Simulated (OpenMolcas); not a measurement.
**Run report: GeSiH3ClO, single-point calculation (part 1 of 2)**

- system: GeSiH3ClO
- method: CASPT2/ANO-S-VDZP (OpenMolcas 26.06)

The geometry comes from this level: PBE0-D4/def2-TZVP.

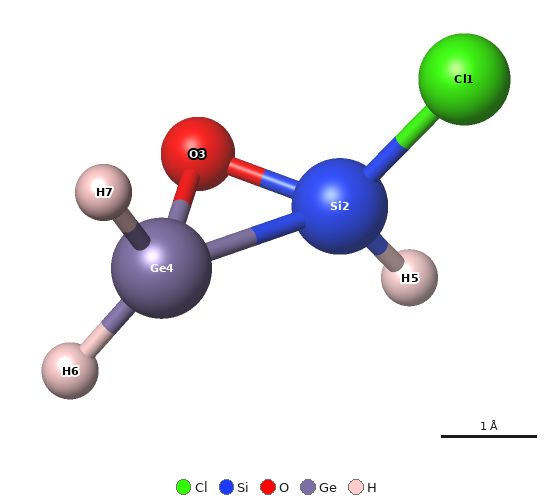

*The structure as given in the input (ball-and-stick view, seen at a tilt; atoms are numbered from 1 in the order of the input). Sticks mark near contacts.*

Bond lengths as drawn: Cl–Si 2.04 Å, Ge–H 1.53 to 1.54 Å, Ge–O 1.90 Å, Ge–Si 2.25 Å, H–Si 1.48 Å and O–Si 1.63 Å.

Input file:
```
&GATEWAY
Coord=geom.xyz
Basis=ANO-S-VDZP
Group=NoSym
RICD
&SEWARD
&RASSCF
FileOrb=$CurrDir/step2.RasOrb
Spin=1
Nactel=2 0 0
Inactive=36
Ras2=2
OrbListing=Nothing
&CASPT2
Shift=0.3
FockType=G3
```

File geom.xyz:
```
7

Cl     0.946700    -2.488800     0.655700
Si    -0.269300    -1.038200    -0.101800
O      0.399800     0.013200    -1.157400
Ge     0.044800     1.152900     0.326900
H     -1.538000    -1.691900    -0.484400
H     -0.900200     2.274100    -0.128200
H      1.377500     1.710600     0.843500
```

Hardware: 1 thread of Intel Xeon @ 2.50GHz (Skylake/Cascade Lake), 96 GiB of memory available, shared host.

Launch command:
```bash
export MOLCAS_MEM=1860
pymolcas step7.inp > step7.log
```

The program's output:
```
--- Start Module: gateway ---

                                              &GATEWAY

                       available to each process: 1.9 GB of memory, 1 thread

++    Symmetry information:
      ---------------------

                    Character Table for C1

                             E
                    a        1  x, y, xy, Rz, z, xz, Ry, yz, Rx, I
--

++    Basis set information:
      ----------------------

      Basis set label: CL.ANO-S...4S3P1D.

      Electronic valence basis set:
      ------------------
      Associated Effective Charge  17.000000 au
      Associated Actual Charge     17.000000 au
      Nuclear Model: Point charge

      Shell  nPrim  nBasis  Cartesian Spherical Contaminant
         s      13       4        X
         p      10       3        X
         d       4       1                 X

      Basis set label: SI.ANO-S...4S3P1D.

      Electronic valence basis set:
      ------------------
      Associated Effective Charge  14.000000 au
      Associated Actual Charge     14.000000 au
      Nuclear Model: Point charge

      Shell  nPrim  nBasis  Cartesian Spherical Contaminant
         s      13       4        X
         p      10       3        X
         d       4       1                 X

      Basis set label: O.ANO-S...3S2P1D.

      Electronic valence basis set:
      ------------------
      Associated Effective Charge   8.000000 au
      Associated Actual Charge      8.000000 au
      Nuclear Model: Point charge

      Shell  nPrim  nBasis  Cartesian Spherical Contaminant
         s      10       3        X
         p       6       2        X
         d       3       1                 X

      Basis set label: GE.ANO-S...5S4P2D.

      Electronic valence basis set:
      ------------------
      Associated Effective Charge  32.000000 au
      Associated Actual Charge     32.000000 au
      Nuclear Model: Point charge

      Shell  nPrim  nBasis  Cartesian Spherical Contaminant
         s      17       5        X
         p      15       4        X
         d       9       2                 X

      Basis set label: H.ANO-S...2S1P.

      Electronic valence basis set:
      ------------------
      Associated Effective Charge   1.000000 au
      Associated Actual Charge      1.000000 au
      Nuclear Model: Point charge

      Shell  nPrim  nBasis  Cartesian Spherical Contaminant
         s       7       2        X
         p       3       1        X
--

++    Molecular structure info:
      -------------------------

                    ************************************************
                    **** Cartesian Coordinates / bohr, angstrom ****
                    ************************************************

     Center  Label                x              y              z                     x              y              z
        1      CL1              1.789004      -4.703150       1.239093              0.946700      -2.488800       0.655700
        2      SI2             -0.508903      -1.961914      -0.192374             -0.269300      -1.038200      -0.101800
        3      O3               0.755513       0.024944      -2.187169              0.399800       0.013200      -1.157400
        4      GE4              0.084660       2.178665       0.617751              0.044800       1.152900       0.326900
        5      H5              -2.906399      -3.197228      -0.915383             -1.538000      -1.691900      -0.484400
        6      H6              -1.701131       4.297426      -0.242263             -0.900200       2.274100      -0.128200
        7      H7               2.603098       3.232566       1.593984              1.377500       1.710600       0.843500

                    ***************************************
                    *    InterNuclear Distances / bohr    *
                    ***************************************

               1 CL1           2 SI2           3 O3            4 GE4           5 H5            6 H6
    1 CL1      0.000000
    2 SI2      3.852772        0.000000
    3 O3       5.929777        3.086350        0.000000
    4 GE4      7.116898        4.260635        3.599463        0.000000
    5 H5       5.381113        2.792262        5.040776        6.340123        0.000000
    6 H6       9.766567        6.372067        5.298288        2.901348        7.620735        0.000000
    7 H7       7.985254        6.313338        5.291458        2.899356        8.831405        4.799179

               7 H7
    7 H7       0.000000

                    *******************************************
                    *    InterNuclear Distances / angstrom    *
                    *******************************************

               1 CL1           2 SI2           3 O3            4 GE4           5 H5            6 H6
    1 CL1      0.000000
    2 SI2      2.038799        0.000000
    3 O3       3.137903        1.633226        0.000000
    4 GE4      3.766100        2.254631        1.904754        0.000000
    5 H5       2.847562        1.477601        2.667464        3.355049        0.000000
    6 H6       5.168245        3.371952        2.803733        1.535327        4.032719        0.000000
    7 H7       4.225614        3.340875        2.800119        1.534273        4.673378        2.539616

               7 H7
    7 H7       0.000000

                    **************************************
                    *    Valence Bond Angles / degree    *
                    **************************************
                          Atom centers                 Phi
                      6 H6       4 GE4      7 H7       111.65
--

            Nuclear Potential Energy            422.33815933 au

--- Stop Module: gateway /rc=_RC_ALL_IS_WELL_ ---
--- Module gateway spent 2 seconds ---

--- Start Module: seward ---

                                              &SEWARD

                       available to each process: 1.9 GB of memory, 1 thread

               SEWARD will generate:
                  Multipole Moment integrals up to order  2
                  Kinetic Energy integrals
                  Nuclear Attraction integrals (point charge)
                  One-Electron Hamiltonian integrals
                  Velocity integrals
                  Orbital angular momentum around (  0.4147  -0.3434   0.3148 )
                  Velocity quadrupole around (  0.4147  -0.3434   0.3148 )
                  RI decomposed two-electron repulsion integrals stored Cholesky style
                   - acCD auxiliary basis
                   - CD Threshold:   1.00E-04

                   Integrals are discarded if absolute value <: 1.00E-14
                   Integral cutoff threshold is set to       <: 1.00E-16

            Nuclear Potential Energy            422.33815933 au

      Basis set specifications :
      Symmetry species         a
      Basis functions           92

--- Stop Module: seward /rc=_RC_ALL_IS_WELL_ ---
--- Module seward spent 2 seconds ---

--- Start Module: rasscf ---

                                              &RASSCF

                       available to each process: 1.9 GB of memory, 1 thread

      Header of the ONEINT file:
      --------------------------

      OrdInt status: non-squared

      Cartesian coordinates in angstrom:
      -----------------------------------------------------
      No.  Label        X            Y            Z
      -----------------------------------------------------
       1   CL1        0.94670000  -2.48880000   0.65570000
       2   SI2       -0.26930000  -1.03820000  -0.10180000
       3   O3         0.39980000   0.01320000  -1.15740000
       4   GE4        0.04480000   1.15290000   0.32690000
       5   H5        -1.53800000  -1.69190000  -0.48440000
       6   H6        -0.90020000   2.27410000  -0.12820000
       7   H7         1.37750000   1.71060000   0.84350000
      -----------------------------------------------------
      Nuclear repulsion energy =  422.33815933

++    Wave function specifications:
      -----------------------------

      Number of closed shell electrons          72
      Number of electrons in active shells       2
      Max number of holes in RAS1 space          0
      Max nr of electrons in RAS3 space          0
      Number of inactive orbitals               36
      Number of active orbitals                  2
      Number of secondary orbitals              54
      Spin quantum number                      0.0
      State symmetry                             1
--

++    Orbital specifications:
      -----------------------

      Symmetry species                           1
                                                 a
      Frozen orbitals                            0
      Inactive orbitals                         36
      Active orbitals                            2
      RAS1 orbitals                              0
      RAS2 orbitals                              2
      RAS3 orbitals                              0
      Secondary orbitals                        54
      Deleted orbitals                           0
      Number of basis functions                 92
--

++    CI expansion specifications:
      ----------------------------

      Number of CSFs                             3
      Number of spin combinations                3
      Number of determinants                     4
      Number of root(s) required                 1
      Root chosen for geometry opt.              1
      CI root used                               1

      highest root included in the CI            1
      max. size of the explicit Hamiltonian      3
--

++    Optimization specifications:
      ----------------------------

      RASSCF algorithm: LK RI/DF
      Maximum number of macro iterations       200
      Maximum number of SX iterations          100
      Threshold for RASSCF energy            1.000E-08
      Threshold for max MO rotation          1.000E-01
      Threshold for max BLB element          1.000E-04
      Level shift parameter                  5.000E-01
      Make Quasi-Newton update
--

      The MO-coefficients are taken from the file:
      step2.RasOrb
      Title: RASSCF average (pseudo-natural) orbitals

      Total molecular charge    0.00

      ************************************************************************************************************************
      *                                            Wave function control section                                             *
      ************************************************************************************************************************

                                         RASSCF iterations: Energy and convergence statistics
                                         ----------------------------------------------------
```

Timing: the OpenMolcas run behind this (7 atoms in its input) took 11 s of wall time on one thread of Intel Xeon Platinum 8259CL (Skylake/Cascade Lake). The machine was shared, so the time is rough.
